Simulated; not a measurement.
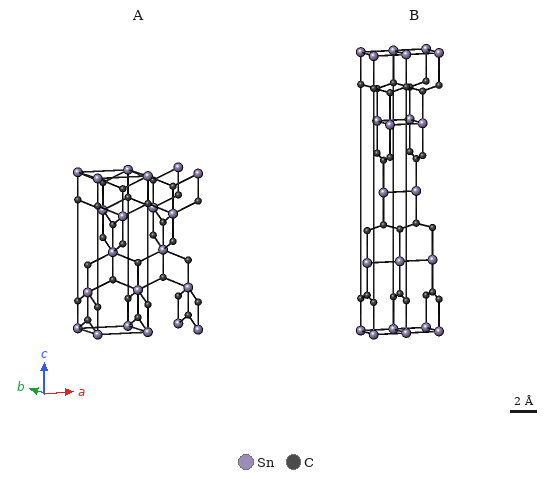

Two geometries of crystalline SnC2 (a generated structure, set up in I4_1/amd), drawn at one scale. One is the start of a relaxation, the other its converged end. The picture is a ball-and-stick view of the conventional cell (2 times the calculation's cell), repeated 2 × 1 × 1 with one cell outlined, seen slightly off an axis. Lengths and directions refer to the drawn axes.

Computed with DFT PBE, scalar-relativistic, plane waves, PAW. Set-up: plane-wave cutoff 420 eV; k-point mesh 12 × 12 × 12; occupations gaussian; smearing width 0.1 eV; no spin polarisation; cell and atoms relaxed; force threshold 0.01 eV/Å; at most 80 steps.

Question: Which of the two is the end point?

Answer: Structure B is the relaxed one. The largest moves relative to the cell, 1.32 Å, are those of C atoms. Sn stays in place. The drawn cell changes as follows: a = b 4.203 → 2.733 Å (−35.0 %), c 12.239 → 21.831 Å (+78.4 %); the volume changes by −24.6 %. Among the contacts that change: Sn–Sn 4.203 → 2.733 Å, C–C 2.449 → 1.424 Å, C–Sn 2.287 → 3.232 Å, C–Sn 2.159 → 2.529 Å. New near contacts form: C–C (2.45 → 1.42 Å). Near contacts open: C–Sn (2.29 → 3.23 Å). The space group stays I4_1/amd (No. 141). Over 33 accepted moves (41 points after the start) the energy falls by 1684 meV per atom. The largest force component goes from 0.14 to 0.00048 eV/Å. The pressure goes from −0.32 to 0.01 GPa. The line search rejected the trial steps at points 2, 23, 25, 33 of the run, counted from 0. At 4 points the geometry stayed and the basis and grid were re-selected for the new cell (energy shift of 193 meV per atom at most each time).

The PBE cell relaxation behind this (6 atoms in its input) took 23 min on one thread of Arm Neoverse V1, with a peak memory of 0.91 GiB. The command was `dft run input.yaml --threads 1 --pin off --max-ram 2560MiB --backend cpu --events-out ev --progress --plain --runs-dir out`. The host was shared with other jobs. The program was a development build.
